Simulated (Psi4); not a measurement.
# CH4N (SMILES [CH2]N): UPBE/aug-cc-pVTZ (density fitting, sweep point 11)

What is the energy change on altering one bond length of CH4N at UPBE/aug-cc-pVTZ (density fitting, sweep point 11)? 

Program for the calculation: Psi4 1.11.

## 1. The system as given

CH4N: 6 atoms, total charge 0, spin state doublet. SMILES: `[CH2]N`. The shape is that of a PBE0-D4/def2-TZVP optimisation. This is one conformer, not always the lowest.

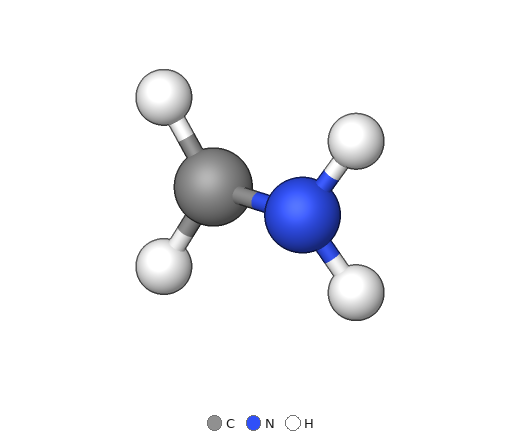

Viewed from a chosen angle; carbon grey, nitrogen blue, hydrogen white.

## 2. A single-point energy at UPBE/aug-cc-pVTZ (density fitting, sweep point 11)

job.in

```
memory 1600 mb

molecule {
  0 2
  C     -0.319900    -0.571400    -0.195400
  N      0.368400     0.544400     0.254100
  H     -1.285500    -0.763000     0.252600
  H      0.275200    -1.412900    -0.523600
  H      1.200400     0.778600    -0.264400
  H     -0.196500     1.360300     0.430400
  symmetry c1
}

set basis aug-cc-pVTZ
set reference uks
set puream true
set scf_type df
set dft_radial_points 99
set dft_spherical_points 590
set maxiter 150

e = energy('pbe')
print_variables()
```

The run is started by

```console
psi4 job.in job.out -n 1
```

job.out, cut to the lines that bear on the results:

```text
[...]
  Running in c1 symmetry.
[...]
  Nuclear repulsion =   37.294117751154822
[...]
  Multiplicity = 2
[...]
  Nalpha       = 9
  Nbeta        = 8
[...]
    Number of basis functions: 184
[...]
   @DF-UKS iter   1:   -94.71983035501664   -9.44393e-02   5.01893e-03 ADIIS/DIIS
[...]
   @DF-UKS iter   8:   -95.11591589772247   -1.06736e-07   8.52687e-07 DIIS
[...]
   @S^2 Observed:                7.529158433E-01
[...]
    Orbital Energies [Eh]
    ---------------------
    Alpha Occupied:
       1A    -14.002429     2A     -9.894689     3A     -0.831385
       4A     -0.584539     5A     -0.476794     6A     -0.408084
       7A     -0.339272     8A     -0.303051     9A     -0.114626
    Alpha Virtual:
      10A     -0.025047    11A      0.001254    12A      0.006179
      13A      0.034280    14A      0.040358    15A      0.051260
      16A      0.077447    17A      0.084016    18A      0.084358
      19A      0.087669    20A      0.102846    21A      0.105085
      22A      0.129484    23A      0.149957    24A      0.153692
      25A      0.183703    26A      0.202142    27A      0.215037
[...]
  @DF-UKS Final Energy:   -95.11591589772247
   => Energetics <=
    Nuclear Repulsion Energy =             37.2941177511548219
    One-Electron Energy =                -201.3485389584850793
    Two-Electron Energy =                  82.6088730341377016
    DFT Exchange-Correlation Energy =     -13.6703677245299229
    Empirical Dispersion Energy =           0.0000000000000000
    VV10 Nonlocal Energy =                  0.0000000000000000
    Total Energy =                        -95.1159158977224735
[...]
 Multipole Moments:
 ------------------------------------------------------------------------------------
     Multipole            Electronic (a.u.)      Nuclear  (a.u.)        Total (a.u.)
 ------------------------------------------------------------------------------------
 L = 1.  Multiply by 2.5417464519 to convert [e a0] to [Debye]
 Dipole X            :          0.3452077           -0.1709349            0.1742728
 Dipole Y            :          0.5845073           -0.1272378            0.4572695
 Dipole Z            :          0.2049033           -0.2373472           -0.0324439
 Magnitude           :                                                    0.4904274
[...]
```

It took 47 s on 1 thread of Intel Xeon Platinum 8488C (Sapphire Rapids), shared host; peak memory 1.2 GiB.

## 3. The distorted shape

input.in

```
memory 1600 MB

molecule {
  0 2
  C      0.162938    -0.475593    -0.419417
  N      0.851238     0.640207     0.030083
  H     -1.285500    -0.763000     0.252600
  H      0.758038    -1.317093    -0.747617
  H      1.683238     0.874407    -0.488417
  H      0.286338     1.456107     0.206383
  units angstrom
  symmetry c1
}

set globals {
  basis aug-cc-pVTZ
  reference uks
  puream true
  scf_type df
  dft_radial_points 99
  dft_spherical_points 590
  maxiter 150
}

e_tot = energy("pbe")
print_variables()
```

The run is started by

```console
psi4 -n 1 input.in input.out
```

input.out, cut to the lines that bear on the results:

```text
[...]
  Running in c1 symmetry.
[...]
  Nuclear repulsion =   35.891388610231147
[...]
  Multiplicity = 2
[...]
  Nalpha       = 9
  Nbeta        = 8
[...]
    Number of basis functions: 184
[...]
   @DF-UKS iter   1:   -94.57724954419321   -4.89804e-02   5.27488e-03 ADIIS/DIIS
[...]
   @DF-UKS iter   9:   -95.04336705718852   -3.09238e-07   6.82226e-07 DIIS
[...]
   @S^2 Observed:                7.534553484E-01
[...]
    Orbital Energies [Eh]
    ---------------------
    Alpha Occupied:
       1A    -14.012616     2A     -9.937806     3A     -0.840164
       4A     -0.575404     5A     -0.479386     6A     -0.404575
       7A     -0.311066     8A     -0.291458     9A     -0.121435
    Alpha Virtual:
      10A     -0.050651    11A     -0.025173    12A      0.001725
      13A      0.026358    14A      0.033521    15A      0.040563
      16A      0.050551    17A      0.075052    18A      0.081377
      19A      0.083591    20A      0.097192    21A      0.102513
      22A      0.117073    23A      0.128398    24A      0.143579
      25A      0.180115    26A      0.196704    27A      0.203373
[...]
  @DF-UKS Final Energy:   -95.04336705718852
   => Energetics <=
    Nuclear Repulsion Energy =             35.8913886102311466
    One-Electron Energy =                -198.4584316484639999
    Two-Electron Energy =                  81.0604452534944784
    DFT Exchange-Correlation Energy =     -13.5367692724501598
    Empirical Dispersion Energy =           0.0000000000000000
    VV10 Nonlocal Energy =                  0.0000000000000000
    Total Energy =                        -95.0433670571885187
[...]
 Multipole Moments:
 ------------------------------------------------------------------------------------
     Multipole            Electronic (a.u.)      Nuclear  (a.u.)        Total (a.u.)
 ------------------------------------------------------------------------------------
 L = 1.  Multiply by 2.5417464519 to convert [e a0] to [Debye]
 Dipole X            :          0.9634994           -0.5628724            0.4006270
 Dipole Y            :          0.7453574           -0.2050079            0.5403496
 Dipole Z            :         -0.0758173           -0.0555043           -0.1313216
 Magnitude           :                                                    0.6853648
[...]
```

It took 53 s on 1 thread of Intel Xeon Platinum 8488C (Sapphire Rapids), shared host; peak memory 1.2 GiB.

## 4. What came out

At UPBE/aug-cc-pVTZ (density fitting, sweep point 11):

| quantity | value |
| --- | --- |
| first shape: total energy | -95.11592 Eh |
| first shape: dipole moment | 1.25 D |
| first shape: HOMO energy (highest over α and β) | -3.12 eV |
| first shape: LUMO energy (lowest over α and β) | -1.47 eV |
| first shape: ⟨S²⟩ | 0.753 |
| distorted shape: total energy | -95.04337 Eh |
| distorted shape: dipole moment | 1.74 D |
| distorted shape: HOMO energy (highest over α and β) | -3.30 eV |
| distorted shape: LUMO energy (lowest over α and β) | -1.66 eV |
| distorted shape: ⟨S²⟩ | 0.753 |
| energy change with the C1–H3 bond stretched from 1.082 to 1.622 Å | 1.974 eV |

With the C1–H3 bond stretched from 1.082 to 1.622 Å the energy rises by 1.97 eV (46 kcal/mol). The first shape isn't relaxed at this level, so the change isn't measured from a minimum.
